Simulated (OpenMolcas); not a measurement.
**C$_{3}$H$_{12}$AlN: single-point calculation (part 1 of 4)**

C$_{3}$H$_{12}$AlN, multiplicity 3, SMILES C[N+](C)(C)[AlH3-], computed with ROMP2/6-31G*, ROHF (OpenMolcas 26.06).

The geometry is that of the parent species in another charge or spin state. The geometry comes from this level: PBE0-D4/def2-TZVP.

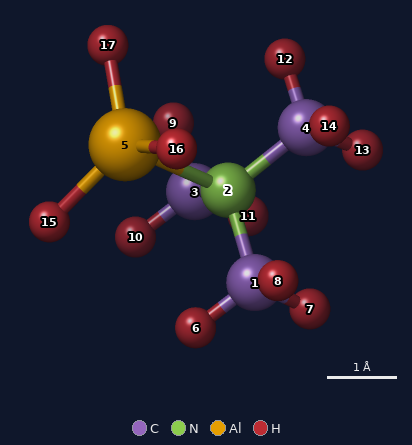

The structure as given in the input (ball-and-stick view, seen at a tilt; atoms are numbered from 1 in the order of the input). Sticks mark near contacts. Bond lengths as drawn: Al–H 1.61 Å, Al–N 2.05 Å, C–H 1.09 to 1.10 Å and C–N 1.47 Å.

### Input file
```
&GATEWAY
  BasLib=$CurrDir
  Coord=mol.xyz
  Basis=6-31Gs
  Group=NoSym

&SEWARD

&SCF
  UHF
  Spin=3
  Thresholds=1e-10 1e-07 1e-07 1e-05
  PrOrbitals=1 1

&RASSCF
  FileOrb=$Project.UnaOrb
  Spin=3
  Nactel=2 0 0
  Inactive=24
  Ras2=2
  OutOrbitals=Canonical
  OrbListing=Nothing

&CASPT2
  IPEA=0.0
  Frozen=9
```

### File mol.xyz
```
17

C     -0.410030     0.333490    -1.422360
N      0.091540    -0.040900    -0.095470
C      1.374430     0.621560     0.164800
C      0.248370    -1.496930    -0.007280
Al    -1.266110     0.565730     1.320390
H     -0.544290     1.414480    -1.463590
H      0.293440     0.022320    -2.203250
H     -1.374660    -0.145770    -1.589950
H      1.721230     0.353090     1.162760
H      1.236220     1.701960     0.121050
H      2.123090     0.318450    -0.576240
H      0.596680    -1.760740     0.991400
H      0.969260    -1.853650    -0.751970
H     -0.717070    -1.973220    -0.178530
H     -1.270920     2.146180     1.036030
H     -2.552060    -0.268800     0.842230
H     -0.519120     0.062750     2.649950
```

Command:
```bash
export MOLCAS_MEM=1860
pymolcas mol.inp > mol.log
```

### The program's output
```
--- Start Module: gateway ---

                                              &GATEWAY

                       available to each process: 1.9 GB of memory, 1 thread

 Basis Set     1 Label: C.6-31GS
 Basis set is read from library:.
 basistype.tbl is not found

 Basis Set     2 Label: N.6-31GS
 Basis set is read from library:.
 basistype.tbl is not found

 Basis Set     3 Label: C.6-31GS
 Basis set is read from library:.
 basistype.tbl is not found

 Basis Set     4 Label: AL.6-31GS
 Basis set is read from library:.
 basistype.tbl is not found

 Basis Set     5 Label: H.6-31GS
 Basis set is read from library:.
 basistype.tbl is not found

++    Symmetry information:
      ---------------------

                    Character Table for C1

                             E
                    a        1  x, y, xy, Rz, z, xz, Ry, yz, Rx, I
--

++    Basis set information:
      ----------------------

      Basis set label: C.6-31GS.........

      Electronic valence basis set:
      ------------------
      Associated Effective Charge   6.000000 au
      Associated Actual Charge      6.000000 au
      Nuclear Model: Point charge

      Shell  nPrim  nBasis  Cartesian Spherical Contaminant
         s      10       3        X
         p       4       2        X
         d       1       1                 X

      Basis set label: N.6-31GS.........

      Electronic valence basis set:
      ------------------
      Associated Effective Charge   7.000000 au
      Associated Actual Charge      7.000000 au
      Nuclear Model: Point charge

      Shell  nPrim  nBasis  Cartesian Spherical Contaminant
         s      10       3        X
         p       4       2        X
         d       1       1                 X

      Basis set label: C.6-31GS.........

      Electronic valence basis set:
      ------------------
      Associated Effective Charge   6.000000 au
      Associated Actual Charge      6.000000 au
      Nuclear Model: Point charge

      Shell  nPrim  nBasis  Cartesian Spherical Contaminant
         s      10       3        X
         p       4       2        X
         d       1       1                 X

      Basis set label: AL.6-31GS.........

      Electronic valence basis set:
      ------------------
      Associated Effective Charge  13.000000 au
      Associated Actual Charge     13.000000 au
      Nuclear Model: Point charge

      Shell  nPrim  nBasis  Cartesian Spherical Contaminant
         s      16       4        X
         p      10       3        X
         d       1       1                 X

      Basis set label: H.6-31GS.........

      Electronic valence basis set:
      ------------------
      Associated Effective Charge   1.000000 au
      Associated Actual Charge      1.000000 au
      Nuclear Model: Point charge

      Shell  nPrim  nBasis  Cartesian Spherical Contaminant
         s       4       2        X
--

++    Molecular structure info:
      -------------------------

                    ************************************************
                    **** Cartesian Coordinates / bohr, angstrom ****
                    ************************************************

     Center  Label                x              y              z                     x              y              z
        1      C1              -0.774844       0.630205      -2.687871             -0.410030       0.333490      -1.422360
        2      N2               0.172986      -0.077290      -0.180412              0.091540      -0.040900      -0.095470
        3      C3               2.597296       1.174578       0.311427              1.374430       0.621560       0.164800
        4      C4               0.469351      -2.828788      -0.013757              0.248370      -1.496930      -0.007280
        5      AL5             -2.392601       1.069075       2.495175             -1.266110       0.565730       1.320390
        6      H6              -1.028559       2.672980      -2.765784             -0.544290       1.414480      -1.463590
        7      H7               0.554521       0.042179      -4.163539              0.293440       0.022320      -2.203250
        8      H8              -2.597731      -0.275465      -3.004570             -1.374660      -0.145770      -1.589950
        9      H9               3.252653       0.667243       2.197298              1.721230       0.353090       1.162760
       10      H10              2.336117       3.216238       0.228751              1.236220       1.701960       0.121050
       11      H11              4.012059       0.601783      -1.088936              2.123090       0.318450      -0.576240
       12      H12              1.127562      -3.327316       1.873474              0.596680      -1.760740       0.991400
       13      H13              1.831636      -3.502891      -1.421017              0.969260      -1.853650      -0.751970
       14      H14             -1.355066      -3.728845      -0.337373             -0.717070      -1.973220      -0.178530
       15      H15             -2.401691       4.055692       1.957813             -1.270920       2.146180       1.036030
       16      H16             -4.822694      -0.507958       1.591584             -2.552060      -0.268800       0.842230
       17      H17             -0.980995       0.118580       5.007680             -0.519120       0.062750       2.649950

                    *************************************************
                    **** InterNuclear Distances / bohr, angstrom ****
                    *************************************************

     Atom centers         bohr        angstrom
    6 H6        1 C1      2.059934        1.090070
    9 H9        3 C3
   10 H10       3 C3
   12 H12       4 C4
   14 H14       4 C4
    8 H8        1 C1      2.059964        1.090086
    7 H7        1 C1      2.071373        1.096123
   11 H11       3 C3
   13 H13       4 C4
    2 N2        1 C1      2.772414        1.467098
    3 C3        2 N2
    4 C4        2 N2
   15 H15       5 AL5     3.034588        1.605835
   17 H17       5 AL5
   16 H16       5 AL5     3.034611        1.605847
   10 H10       9 H9      3.348509        1.771955
   14 H14      12 H12
    8 H8        6 H6      3.348529        1.771965
   11 H11       9 H9      3.373459        1.785157
   13 H13      12 H12
   11 H11      10 H10     3.373486        1.785172
   14 H14      13 H13
    8 H8        7 H7      3.373544        1.785203
    7 H7        6 H6      3.373570        1.785216
    5 AL5       2 N2      3.880097        2.053259
    6 H6        2 N2      3.961293        2.096226
    8 H8        2 N2      3.961314        2.096237
    9 H9        2 N2      3.961337        2.096249
   12 H12       2 N2      3.961356        2.096259
   14 H14       2 N2      3.961494        2.096332
   10 H10       2 N2      3.961550        2.096362
   11 H11       2 N2      4.003119        2.118360
   13 H13       2 N2
    7 H7        2 N2      4.003142        2.118371
   12 H12       9 H9      4.536230        2.400470
   10 H10       6 H6      4.536895        2.400822
   14 H14       8 H8      4.536958        2.400855
    4 C4        3 C3      4.545419        2.405332
    3 C3        1 C1      4.545708        2.405485
    4 C4        1 C1
   13 H13      11 H11     4.659707        2.465811
   13 H13       7 H7      4.660468        2.466214
   11 H11       7 H7      4.660569        2.466267
    9 H9        4 C4      4.985757        2.638349
    6 H6        3 C3      4.986107        2.638534
   14 H14       1 C1      4.986263        2.638617
   12 H12       3 C3      4.986699        2.638847
    8 H8        4 C4      4.987124        2.639073
   10 H10       1 C1      4.987217        2.639122
   13 H13       3 C3      5.046416        2.670448
    7 H7        4 C4      5.046820        2.670662
   11 H11       1 C1      5.046964        2.670738
   11 H11       4 C4      5.047336        2.670935
    7 H7        3 C3      5.047829        2.671196
   13 H13       1 C1      5.047884        2.671225
   15 H15       6 H6      5.109771        2.703974
   16 H16      14 H14     5.110718        2.704475
   17 H17       9 H9      5.111071        2.704663
   16 H16       8 H8      5.111668        2.704978
   15 H15      10 H10     5.112843        2.705600
   17 H17      12 H12     5.113067        2.705719
   17 H17      15 H15     5.178891        2.740551
   17 H17      16 H16
   16 H16      15 H15     5.179024        2.740622
   16 H16       2 N2      5.318107        2.814221
   15 H15       2 N2      5.318130        2.814233
   17 H17       2 N2      5.318490        2.814424
    5 AL5       1 C1      5.447358        2.882618
    5 AL5       4 C4      5.447830        2.882867
    5 AL5       3 C3      5.447840        2.882873
    8 H8        5 AL5     5.665427        2.998015
   12 H12       5 AL5     5.666243        2.998447
   10 H10       5 AL5     5.666372        2.998515
    6 H6        5 AL5     5.666641        2.998657
    9 H9        5 AL5     5.667371        2.999044
   14 H14       5 AL5     5.667437        2.999079
--

            Nuclear Potential Energy            253.50023482 au

--- Stop Module: gateway /rc=_RC_ALL_IS_WELL_ ---

--- Start Module: seward ---

                                              &SEWARD

                       available to each process: 1.9 GB of memory, 1 thread

               SEWARD will generate:
                  Multipole Moment integrals up to order  2
                  Kinetic Energy integrals
                  Nuclear Attraction integrals (point charge)
                  One-Electron Hamiltonian integrals
                  Velocity integrals
                  Orbital angular momentum around ( -0.3896   0.1741   0.4063 )
                  Velocity quadrupole around ( -0.3896   0.1741   0.4063 )
                  Two-Electron Repulsion integrals

                   Integrals are discarded if absolute value <: 1.00E-14
                   Integral cutoff threshold is set to       <: 1.00E-16

            Nuclear Potential Energy            253.50023482 au

      Basis set specifications :
      Symmetry species         a
      Basis functions           98

--- Stop Module: seward /rc=_RC_ALL_IS_WELL_ ---
--- Module seward spent 6 seconds ---

--- Start Module: scf ---

                                                &SCF

                       available to each process: 1.9 GB of memory, 1 thread

++    Input section:
      --------------

      Header of the integral files:

      Cartesian coordinates in angstrom:
      -----------------------------------------------------
      No.  Label        X            Y            Z
      -----------------------------------------------------
       1   C1        -0.41003000   0.33349000  -1.42236000
       2   N2         0.09154000  -0.04090000  -0.09547000
       3   C3         1.37443000   0.62156000   0.16480000
       4   C4         0.24837000  -1.49693000  -0.00728000
       5   AL5       -1.26611000   0.56573000   1.32039000
       6   H6        -0.54429000   1.41448000  -1.46359000
       7   H7         0.29344000   0.02232000  -2.20325000
       8   H8        -1.37466000  -0.14577000  -1.58995000
       9   H9         1.72123000   0.35309000   1.16276000
      10   H10        1.23622000   1.70196000   0.12105000
      11   H11        2.12309000   0.31845000  -0.57624000
      12   H12        0.59668000  -1.76074000   0.99140000
      13   H13        0.96926000  -1.85365000  -0.75197000
      14   H14       -0.71707000  -1.97322000  -0.17853000
      15   H15       -1.27092000   2.14618000   1.03603000
      16   H16       -2.55206000  -0.26880000   0.84223000
      17   H17       -0.51912000   0.06275000   2.64995000
      -----------------------------------------------------
      Nuclear repulsion energy =  253.50023482
--

++    Orbital specifications:
      -----------------------

      Symmetry species               1
                                     a
      Frozen orbitals                0
      Start temperature = 0.500
      End temperature   = 0.010
      Temperature Factor= 0.460
      Deleted orbitals               0
      Total number of orbitals      98
      Number of basis functions     98
--

      Molecular charge                           0.000

++    Optimization specifications:
      ----------------------------

      SCF Algorithm: Conventional USCF
      D(i)-D(i-1) density differences are used
      Number of density matrices in core                 5
      Maximum number of NDDO SCF iterations            400
      Maximum number of HF SCF iterations              400
      Threshold for SCF energy change             1.00E-10
      Threshold for density matrix                1.00E-07
      Threshold for Fock matrix                   1.00E-07
      Threshold for linear dependence             1.00E-09
      Threshold at which DIIS is turned on        1.50E-01
      Maximum depth in the DIIS procedure                5
      Maximum depth in the BFGS Hessian update          30
      Threshold at which QNR/C2DIIS is turned on  7.50E-02
      Threshold for Norm(delta) (QNR/C2DIIS)      1.00E-05
      All orbitals punched on: UHFORB
--

      Input vectors read from INPORB
      Orbital file label: *Guess orbitals

++ Convergence information
                               UHF SCF        iterations: Energy and convergence statistics

Iter     Tot. SCF        One-elec.       Two-elec.     Energy      Max Dij or  Max Fij      DNorm      TNorm      AccCon     Time
         Energy          Energy          Energy        Change      Delta Norm                                                in Sec.
   1  -405.780676841 -1063.420938089   404.140026428   0.00E+00    1.18E-01*   5.54E-01*    1.04E+01   1.73E+02   None         1.
   2  -411.236965783 -1063.839917359   399.102716755  -5.46E+00*   8.27E-02*   6.48E-02*    1.20E+01   1.72E+02   EDIIS        1.
   3  -415.624045177 -1076.794503188   407.670223190  -4.39E+00*   1.60E-01*   1.37E-01*    1.02E+01   1.75E+02   EDIIS        1.
   4  -416.209102834 -1069.833607000   400.124269345  -5.85E-01*   4.44E-01*   1.90E-01*    4.65E+00   1.72E+02   EDIIS        1.
   5  -416.381898279 -1077.368944151   407.486811052  -1.73E-01*   3.10E-01*   1.45E-01*    5.28E+00   1.75E+02   EDIIS        1.
   6  -416.582907419 -1072.543716382   402.460574143  -2.01E-01*   7.57E-02*   6.30E-02*    3.79E+00   1.73E+02   EDIIS        1.
   7  -416.596440803 -1074.447173810   404.350498187  -1.35E-02*   8.68E-02*   2.22E-02*    7.21E-01   1.74E+02   EDIIS        1.
   8  -416.605191208 -1073.293361136   403.187935108  -8.75E-03*   2.50E-02*   1.88E-02*    5.15E-01   1.73E+02   EDIIS        1.
   9  -416.659686858 -1074.025020742   403.865099064  -5.45E-02*   4.07E-02*   4.33E-02*    4.94E-01   1.74E+02   EDIIS        0.
  10  -416.665809677 -1073.665318760   403.499274263  -6.12E-03*   7.39E-02*   1.16E-02*    3.30E-01   1.73E+02   EDIIS        0.

       Fermi aufbau procedure completed!
      nOcc(alpha)=   26
      nOcc(beta) =   24
```

Cost: the OpenMolcas run behind this (17 atoms in its input) needed 44 s of wall time on one thread of Intel Xeon Platinum 8259CL (Skylake/Cascade Lake). The host was shared with other jobs, which can slow a run.
